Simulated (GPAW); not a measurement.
# Bands of ZrS₂ along high-symmetry lines

A single layer of ZrS₂ with a hexagonal cell, 3.1 Å from its lowest to its highest nuclei; a = 3.487 Å in the plane. These bands were calculated in GPAW with the LDA functional (a plane-wave cutoff of 450 eV). Dots are the computed points. Zero is the top of the valence band.

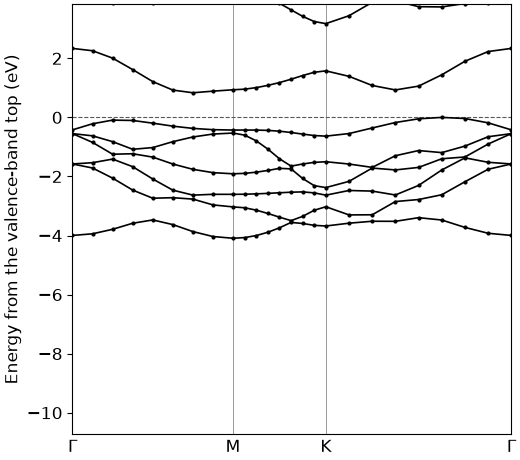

**Where on the path is the highest filled state?** Between Γ and K (about 38 % of the way from Γ).

**Where does the lowest empty state lie?** Between M and Γ (about 25 % of the way from M).

**Is the gap on this path direct, and how large is it?** Indirect, 0.83 eV; the smallest vertical gap is 1.10 eV.

Gaps from LDA tend to fall short of measured ones, often by a third or more.

Wall times in the study that this comes from, which may hold more runs than are used here (GPAW, LDA, ZrS2, 3 atoms, cutoff 450 eV), all on 8 MPI ranks of Arm Neoverse V1, shared host:

| run | k-mesh | wall time |
| --- | --- | --- |
| SCF | 12×12×1 | 7.8 s |
| bands | – | 9.3 s |

Each time is that of one step. Some steps read the files of earlier runs, which need not all be listed here.
